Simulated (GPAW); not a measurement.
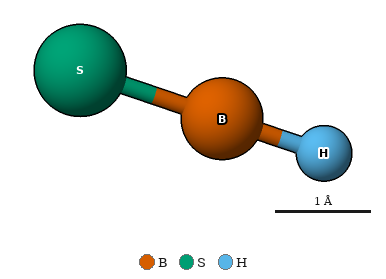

The input geometry (ball-and-stick view, seen at an oblique angle). Bond lengths as drawn: B–H 1.14 Å and B–S 1.59 Å.

**Run report: BHS, property calculation**

- system: BHS (hydrogen boron sulfide)
- method: AM05/dzp, scalar-relativistic datasets (GPAW 26.7.0)

The run did not end well. The geometry comes from this level: GFN2-xTB.

**Input (sp.py)**
```python
import numpy as np
from ase import Atoms
from ase.units import Debye
from gpaw import GPAW, setup_paths
from gpaw.atom.configurations import parameters
from gpaw.atom.generator import Generator

molecule = Atoms(['B', 'S', 'H'],
    positions=[[ -0.041030,  -0.016100,   0.142540],
               [  0.395320,   0.146510,  -1.379660],
               [ -0.354300,  -0.130410,   1.237110]])
molecule.center(vacuum=4.5)

for symbol in ['B', 'H', 'S']:
    Generator(symbol, xcname='AM05', scalarrel=True, nofiles=True, txt=None).run(**parameters[symbol])
setup_paths.insert(0, '.')

calc = GPAW(mode='lcao',
            occupations={'name': 'fermi-dirac', 'width': 0.5},
            basis='dzp',
            xc='AM05',
            maxiter=60,
            mixer={'name': 'msr1', 'beta': 0.02, 'nmaxold': 1, 'weight': 50.0},
            h=0.2,
            txt='-')
molecule.calc = calc

energy = molecule.get_potential_energy()
print(f'Energy: {energy:.5f} eV')
forces = molecule.get_forces()
print('Forces (eV/Ang)')
for symbol, f in zip(molecule.symbols, forces):
    print(f'{symbol:2} {f[0]:9.4f} {f[1]:9.4f} {f[2]:9.4f}')
dipole = molecule.get_dipole_moment() / Debye
print(f'Dipole: {np.linalg.norm(dipole):.3f} D')
homo, lumo = calc.get_homo_lumo()
print(f'HOMO                    {homo:.3f} eV')
print(f'LUMO: {lumo:.3f} eV')
print(f'Gap = {lumo - homo:.3f} eV')
```

Run as:
```bash
python3 sp.py
```

**Output**
```
__  _  _
 | _ |_)|_||  |
 |__||  | ||/\| - 26.7.0

units:  Angstrom and eV
cores:  1
OpenMP: False

Versions:
  Python: 3.12.14
  ASE:    3.29.0
  Numpy:  2.5.5
  Scipy:  1.18.1
  Libxc:  7.0.0

        _gpaw.cpython-312-aarch64-linux-gnu.so

Input parameters:
  mode=LCAO(),
  basis={'default': 'dzp'},
  h=0.2,
  maxiter=60,
  mixer=MSR1(name='msr1', nmaxold=1, beta=0.02, reg=0.005, gb_scale=1.0, max_A=0.75, trust_scale=1.0, soft_lim=4.0, hard_lim=6.0, weight=50.0, sigma=0.015, g_ss=None),
  occupations=Occupations(name='fermi-dirac', width=0.5),
  xc=XC(name='AM05')
       .-----------------------.
      /|                       |
     / |                       |
    /  |                       |
   /   |                       |
  /    |                       |
 *     |                       |
 |     |                       |
 |     |                       |
 |     |       H               |
 |     |        B              |
 |     |         S             |
 |     |                       |
 |     |                       |
 |     .-----------------------.
 |    /                       /
 |   /                       /
 |  /                       /
 | /                       /
 |/                       /
 *-----------------------*

Atoms  # Å, Bohr magnetons
|   | symbol |        x |        y |        z |    initial magnetic moments |
|---|--------|----------|----------|----------|-----------------------------|
| 0 |      B | 4.813270 | 4.614310 | 6.022200 | ( 0.0000,  0.0000,  0.0000) |
| 1 |      S | 5.249620 | 4.776920 | 4.500000 | ( 0.0000,  0.0000,  0.0000) |
| 2 |      H | 4.500000 | 4.500000 | 7.116770 | ( 0.0000,  0.0000,  0.0000) |

Unit cell  # Å
| periodic |        x |        y |         z |   lengths |    angles |
|----------|----------|----------|-----------|-----------|-----------|
|       no | 9.749620 | 0.000000 |  0.000000 |  9.749620 | 90.000000 |
|       no | 0.000000 | 9.276920 |  0.000000 |  9.276920 | 90.000000 |
|       no | 0.000000 | 0.000000 | 11.616770 | 11.616770 | 90.000000 |

Number of symmetries: 1
Symmetry operations  # r_c * U_cc + t_c -> r_c
|   | kind |            matrix            |
|---|------|------------------------------|
| 0 |  E   |  1, 0, 0,  0, 1, 0,  0, 0, 1 |

BZ-sampling:
  Number of BZ points: 1
  Number of IBZ points: 1

  Monkhorst-Pack size: [1, 1, 1]
  Monkhorst-Pack shift: [0, 0, 0]

K-points  # in reciprocal-cell coordinates
|   |                                coordinates |     weight |
|---|--------------------------------------------|------------|
| 0 | (  0.00000000,   0.00000000,   0.00000000) | 1.00000000 |

basis functions: 31
Spin-components: 1 (collinear spins)
Bands:           9
Projectors:      13
Spin-degeneracy: 2
Datatype:        <class 'float'>

  Storage: CPU
  Wave functions: 2_232 bytes (2_232 per core)

Parallelization:
  kpt:    1
  domain: 1
  band:   1

Density:
  Valence electrons: 10.0
  Components: 1
  Grid points: [48 48 60]
  Charge: 0.0  # |e|

Potential:
  Grid points: [48 48 60]

species:
  B:
    name:    Boron
    Z:       5.0
    valence: 3
    core:    2
    charge:  0.0  # [|e|]
    file:    B.AM05
    compensation charges:
      type: gauss
      rc: 0.20  # [Å]
      lmax: 2
    cutoffs:
      filter: 1.14  # [Å]
      core: 1.42  # [Å]
    projectors
    | kind |    occ | energy [eV] | rcut [Å] |
    |------|--------|-------------|----------|
    |   2s |  2.000 |      -9.331 |    0.635 |
    |   2p |  1.000 |      -3.537 |    0.635 |
    |    s |        |      17.880 |    0.635 |
    |    p |        |      23.674 |    0.635 |
    |    d |        |       0.000 |    0.635 |

    LCAO basis set for B:
      Name: dzp
      File: B.dzp.basis.gz
      Number of radial functions: 5
      Number of spherical harmonics: 13
        l=0, rc=6.6719 Bohr: 2s-sz confined orbital
        l=1, rc=8.2188 Bohr: 2p-sz confined orbital
        l=0, rc=3.7500 Bohr: 2s-dz split-valence wave
        l=1, rc=4.6094 Bohr: 2p-dz split-valence wave
        l=2, rc=8.2188 Bohr: d-type Gaussian polarization
      Number of RI-basis functions 0

  S:
    name:    Sulfur
    Z:       16.0
    valence: 6
    core:    10
    charge:  0.0  # [|e|]
    file:    S.AM05
    compensation charges:
      type: gauss
      rc: 0.24  # [Å]
      lmax: 2
    cutoffs:
      filter: 1.77  # [Å]
      core: 1.66  # [Å]
    projectors
    | kind |    occ | energy [eV] | rcut [Å] |
    |------|--------|-------------|----------|
    |   3s |  2.000 |     -17.141 |    0.974 |
    |   3p |  4.000 |      -6.951 |    0.979 |
    |    s |        |      10.071 |    0.974 |
    |    p |        |      20.260 |    0.979 |
    |    d |        |       0.000 |    0.900 |

    LCAO basis set for S:
      Name: dzp
      File: S.dzp.basis.gz
      Number of radial functions: 5
      Number of spherical harmonics: 13
        l=0, rc=5.5156 Bohr: 3s-sz confined orbital
        l=1, rc=6.9375 Bohr: 3p-sz confined orbital
        l=0, rc=3.0469 Bohr: 3s-dz split-valence wave
        l=1, rc=3.9375 Bohr: 3p-dz split-valence wave
        l=2, rc=6.9375 Bohr: d-type Gaussian polarization
      Number of RI-basis functions 0

  H:
    name:    Hydrogen
    Z:       1.0
    valence: 1
    core:    0
    charge:  0.0  # [|e|]
    file:    H.AM05
    compensation charges:
      type: gauss
      rc: 0.15  # [Å]
      lmax: 2
    cutoffs:
      filter: 0.85  # [Å]
      core: 0.53  # [Å]
    projectors
    | kind |    occ | energy [eV] | rcut [Å] |
    |------|--------|-------------|----------|
    |   1s |  1.000 |      -6.332 |    0.476 |
    |    s |        |      20.879 |    0.476 |
    |    p |        |       0.000 |    0.476 |

    LCAO basis set for H:
      Name: dzp
      File: H.dzp.basis.gz
      Number of radial functions: 3
      Number of spherical harmonics: 5
        l=0, rc=6.4219 Bohr: 1s-sz confined orbital
        l=0, rc=3.6094 Bohr: 1s-dz split-valence wave
        l=1, rc=6.4219 Bohr: p-type Gaussian polarization
      Number of RI-basis functions 0

Reference energy: -11504.484692  # eV

eigensolver:
  <gpaw.new.lcao.eigensolver.LCAOEigensolver object at 0xfa1b7a51d190>
density mixing:
  MSR1-Mixer
  Pratt-step length: 0.02
  Maximum mixing coefficient: 0.75
  Old densities: 1
  SVD Regularization: 0.005
  Good broyden scale: 1.0
  Trust region scale: 1.0
  Backstep threshold: 4.0
  History deletion threshold: 6.0
  Fourier metric: weight=50.0, sigma=0.015

occupation numbers:
  Fermi-Dirac:
    width: 0.5000  # eV

FastPoissonSolver using
    Stencil: 6*3+1=19 point O(h^6) finite-difference Laplacian
    FFT axes: []
    FST axes: [np.int64(0), np.int64(1), np.int64(2)]

xc functional:
  name: AM05 with 2 nearest neighbor stencil
interpolation: tri-quintic # 5. degree polynomial

       .-----------------------.
      /|                       |
     / |                       |
    /  |                       |
   /   |                       |
  /    |                       |
 *     |                       |
 |     |                       |
 |     |                       |
 |     |       H               |
 |     |        B              |
 |     |         S             |
 |     |                       |
 |     |                       |
 |     .-----------------------.
 |    /                       /
 |   /                       /
 |  /                       /
 | /                       /
 |/                       /
 *-----------------------*

Atoms  # Å, Bohr magnetons
|   | symbol |        x |        y |        z |    initial magnetic moments |
|---|--------|----------|----------|----------|-----------------------------|
| 0 |      B | 4.813270 | 4.614310 | 6.022200 | ( 0.0000,  0.0000,  0.0000) |
| 1 |      S | 5.249620 | 4.776920 | 4.500000 | ( 0.0000,  0.0000,  0.0000) |
| 2 |      H | 4.500000 | 4.500000 | 7.116770 | ( 0.0000,  0.0000,  0.0000) |

Unit cell  # Å
| periodic |        x |        y |         z |   lengths |    angles |
|----------|----------|----------|-----------|-----------|-----------|
|       no | 9.749620 | 0.000000 |  0.000000 |  9.749620 | 90.000000 |
|       no | 0.000000 | 9.276920 |  0.000000 |  9.276920 | 90.000000 |
|       no | 0.000000 | 0.000000 | 11.616770 | 11.616770 | 90.000000 |

Number of symmetries: 1
Symmetry operations  # r_c * U_cc + t_c -> r_c
|   | kind |            matrix            |
|---|------|------------------------------|
| 0 |  E   |  1, 0, 0,  0, 1, 0,  0, 0, 1 |

BZ-sampling:
  Number of BZ points: 1
  Number of IBZ points: 1

  Monkhorst-Pack size: [1, 1, 1]
  Monkhorst-Pack shift: [0, 0, 0]

K-points  # in reciprocal-cell coordinates
|   |                                coordinates |     weight |
|---|--------------------------------------------|------------|
| 0 | (  0.00000000,   0.00000000,   0.00000000) | 1.00000000 |

basis functions: 31
Spin-components: 1 (collinear spins)
Bands:           9
Projectors:      13
Spin-degeneracy: 2
Datatype:        <class 'float'>

  Storage: CPU
  Wave functions: 2_232 bytes (2_232 per core)

Parallelization:
  kpt:    1
  domain: 1
  band:   1

Density:
  Valence electrons: 10.0
  Components: 1
  Grid points: [48 48 60]
  Charge: 0.0  # |e|

Potential:
  Grid points: [48 48 60]

species:
  B:
    name:    Boron
    Z:       5.0
    valence: 3
    core:    2
    charge:  0.0  # [|e|]
    file:    B.AM05
    compensation charges:
      type: gauss
      rc: 0.20  # [Å]
      lmax: 2
    cutoffs:
      filter: 1.14  # [Å]
      core: 1.42  # [Å]
    projectors
    | kind |    occ | energy [eV] | rcut [Å] |
    |------|--------|-------------|----------|
    |   2s |  2.000 |      -9.331 |    0.635 |
    |   2p |  1.000 |      -3.537 |    0.635 |
    |    s |        |      17.880 |    0.635 |
    |    p |        |      23.674 |    0.635 |
    |    d |        |       0.000 |    0.635 |

    LCAO basis set for B:
      Name: dzp
      File: B.dzp.basis.gz
      Number of radial functions: 5
      Number of spherical harmonics: 13
        l=0, rc=6.6719 Bohr: 2s-sz confined orbital
        l=1, rc=8.2188 Bohr: 2p-sz confined orbital
        l=0, rc=3.7500 Bohr: 2s-dz split-valence wave
        l=1, rc=4.6094 Bohr: 2p-dz split-valence wave
        l=2, rc=8.2188 Bohr: d-type Gaussian polarization
      Number of RI-basis functions 0

  S:
    name:    Sulfur
    Z:       16.0
    valence: 6
    core:    10
    charge:  0.0  # [|e|]
    file:    S.AM05
    compensation charges:
      type: gauss
      rc: 0.24  # [Å]
      lmax: 2
    cutoffs:
      filter: 1.77  # [Å]
      core: 1.66  # [Å]
    projectors
    | kind |    occ | energy [eV] | rcut [Å] |
    |------|--------|-------------|----------|
    |   3s |  2.000 |     -17.141 |    0.974 |
    |   3p |  4.000 |      -6.951 |    0.979 |
    |    s |        |      10.071 |    0.974 |
    |    p |        |      20.260 |    0.979 |
    |    d |        |       0.000 |    0.900 |

    LCAO basis set for S:
      Name: dzp
      File: S.dzp.basis.gz
      Number of radial functions: 5
      Number of spherical harmonics: 13
        l=0, rc=5.5156 Bohr: 3s-sz confined orbital
        l=1, rc=6.9375 Bohr: 3p-sz confined orbital
        l=0, rc=3.0469 Bohr: 3s-dz split-valence wave
        l=1, rc=3.9375 Bohr: 3p-dz split-valence wave
        l=2, rc=6.9375 Bohr: d-type Gaussian polarization
      Number of RI-basis functions 0

  H:
    name:    Hydrogen
    Z:       1.0
    valence: 1
    core:    0
    charge:  0.0  # [|e|]
    file:    H.AM05
    compensation charges:
      type: gauss
      rc: 0.15  # [Å]
      lmax: 2
    cutoffs:
      filter: 0.85  # [Å]
      core: 0.53  # [Å]
    projectors
    | kind |    occ | energy [eV] | rcut [Å] |
    |------|--------|-------------|----------|
    |   1s |  1.000 |      -6.332 |    0.476 |
    |    s |        |      20.879 |    0.476 |
    |    p |        |       0.000 |    0.476 |

    LCAO basis set for H:
      Name: dzp
      File: H.dzp.basis.gz
      Number of radial functions: 3
      Number of spherical harmonics: 5
        l=0, rc=6.4219 Bohr: 1s-sz confined orbital
        l=0, rc=3.6094 Bohr: 1s-dz split-valence wave
        l=1, rc=6.4219 Bohr: p-type Gaussian polarization
      Number of RI-basis functions 0

Reference energy: -11504.484692  # eV

eigensolver:
  <gpaw.new.lcao.eigensolver.LCAOEigensolver object at 0xfa1b7a246570>
density mixing:
  MSR1-Mixer
  Pratt-step length: 0.02
  Maximum mixing coefficient: 0.75
  Old densities: 1
  SVD Regularization: 0.005
  Good broyden scale: 1.0
  Trust region scale: 1.0
  Backstep threshold: 4.0
  History deletion threshold: 6.0
  Fourier metric: weight=50.0, sigma=0.015

occupation numbers:
  Fermi-Dirac:
    width: 0.5000  # eV

FastPoissonSolver using
    Stencil: 6*3+1=19 point O(h^6) finite-difference Laplacian
    FFT axes: []
    FST axes: [np.int64(0), np.int64(1), np.int64(2)]

xc functional:
  name: AM05 with 2 nearest neighbor stencil
interpolation: tri-quintic # 5. degree polynomial

Initialization done in: 2.215 s

convergence criteria:
- Maximum [total energy] change in last 3 cyles: 0.0005 eV / valence electron
- Maximum integral of absolute [dens]ity change: 0.0001 electrons / valence electron
- Maximum integral of absolute [eigenst]ate change: 4e-08 eV^2 / valence electron
maximum number of iterations: 60

SCF iterations
|iter     |     time |      energy | eigst |  dens |
|---------|----------|-------------|-------|-------|
|iter:   1| 00:00:03 |  -13.501722 |      c|       |
|iter:   2| 00:00:03 |  -13.449215 |      c| -0.82 |
|iter:   3| 00:00:03 |  -13.402516 |      c| -0.83 |
|iter:   4| 00:00:04 |  -13.360816 |      c| -0.85 |
|iter:   5| 00:00:04 |  -13.323440 |      c| -0.86 |
|iter:   6| 00:00:05 |  -13.289814 |      c| -0.88 |
|iter:   7| 00:00:05 |  -13.259457 |      c| -0.89 |
|iter:   8| 00:00:06 |  -13.231957 |      c| -0.90 |
|iter:   9| 00:00:06 |  -13.206966 |      c| -0.92 |
|iter:  10| 00:00:07 |  -13.184186 |      c| -0.93 |
|iter:  11| 00:00:07 |  -13.163362 |      c| -0.94 |
|iter:  12| 00:00:07 |  -13.144275 |      c| -0.96 |
|iter:  13| 00:00:08 |  -13.126737 |      c| -0.97 |
|iter:  14| 00:00:08 |  -13.110583 |      c| -0.98 |
|iter:  15| 00:00:09 |  -13.095672 |      c| -0.99 |
|iter:  16| 00:00:09 |  -13.081879 |      c| -1.01 |
|iter:  17| 00:00:10 |  -13.069098 |      c| -1.02 |
|iter:  18| 00:00:10 |  -13.057234 |      c| -1.03 |
|iter:  19| 00:00:11 |  -13.046202 |      c| -1.04 |
|iter:  20| 00:00:11 |  -13.035929 |      c| -1.05 |
|iter:  21| 00:00:11 |  -13.026351 |      c| -1.06 |
|iter:  22| 00:00:12 |  -13.017408 |      c| -1.08 |
|iter:  23| 00:00:12 |  -13.009049 |      c| -1.09 |
|iter:  24| 00:00:13 |  -13.001228 |      c| -1.10 |
|iter:  25| 00:00:13 |  -12.993903 |      c| -1.11 |
|iter:  26| 00:00:14 |  -12.987037 |      c| -1.12 |
|iter:  27| 00:00:14 |  -12.980595 |      c| -1.13 |
|iter:  28| 00:00:15 |  -12.974547 |      c| -1.14 |
|iter:  29| 00:00:15 |  -12.968864 |      c| -1.15 |
|iter:  30| 00:00:15 |  -12.963523 |      c| -1.16 |
|iter:  31| 00:00:16 |  -12.958498 |      c| -1.17 |
|iter:  32| 00:00:16 |  -12.953769 |      c| -1.18 |
|iter:  33| 00:00:17 |  -12.949316 |      c| -1.19 |
|iter:  34| 00:00:17 |  -12.945121 |      c| -1.20 |
|iter:  35| 00:00:18 |  -12.941168 |      c| -1.21 |
|iter:  36| 00:00:18 |  -12.937441 |      c| -1.22 |
|iter:  37| 00:00:19 |  -12.933926 |      c| -1.23 |
|iter:  38| 00:00:19 |  -12.930610 |      c| -1.24 |
|iter:  39| 00:00:20 |  -12.927480 |      c| -1.25 |
|iter:  40| 00:00:20 |  -12.924526 |      c| -1.25 |
|iter:  41| 00:00:20 |  -12.921736 |      c| -1.26 |
|iter:  42| 00:00:21 |  -12.919102 |      c| -1.27 |
|iter:  43| 00:00:21 |  -12.916613 |      c| -1.28 |
|iter:  44| 00:00:22 |  -12.914261c|      c| -1.29 |
|iter:  45| 00:00:22 |  -12.912038c|      c| -1.30 |
|iter:  46| 00:00:23 |  -12.909937c|      c| -1.31 |
|iter:  47| 00:00:23 |  -12.907950c|      c| -1.32 |
|iter:  48| 00:00:24 |  -12.906071c|      c| -1.33 |
|iter:  49| 00:00:24 |  -12.904294c|      c| -1.34 |
|iter:  50| 00:00:25 |  -12.902613c|      c| -1.35 |
|iter:  51| 00:00:25 |  -12.901022c|      c| -1.36 |
|iter:  52| 00:00:26 |  -12.899517c|      c| -1.37 |
|iter:  53| 00:00:26 |  -12.898093c|      c| -1.37 |
|iter:  54| 00:00:26 |  -12.896744c|      c| -1.38 |
|iter:  55| 00:00:27 |  -12.895468c|      c| -1.39 |
|iter:  56| 00:00:27 |  -12.894259c|      c| -1.40 |
|iter:  57| 00:00:28 |  -12.893115c|      c| -1.41 |
|iter:  58| 00:00:28 |  -12.892031c|      c| -1.42 |
|iter:  59| 00:00:29 |  -12.891004c|      c| -1.43 |
|iter:  60| 00:00:29 |  -12.890031c|      c| -1.44 |
gpaw.KohnShamConvergenceError
```

**Outcome**

```json
{"quantity": "outcome", "value": "not converged"}
{"quantity": "hardware", "value": "1 thread of Arm Neoverse V2, 24 GiB of memory available, shared host"}
{"quantity": "wall time", "value": "30 s"}
{"quantity": "peak memory", "value": "0.29 GiB"}
```

**What went wrong**

Settings noted for this run: mixer set to msr1; beta set to 0.02; nmaxold set to 1; weight set to 50.0; smear set to fermi-dirac; width set to 0.5. The run did not converge. Its last values aren't those of a finished run. Further notes kept with the run: datasets made with stock radii, not tested.
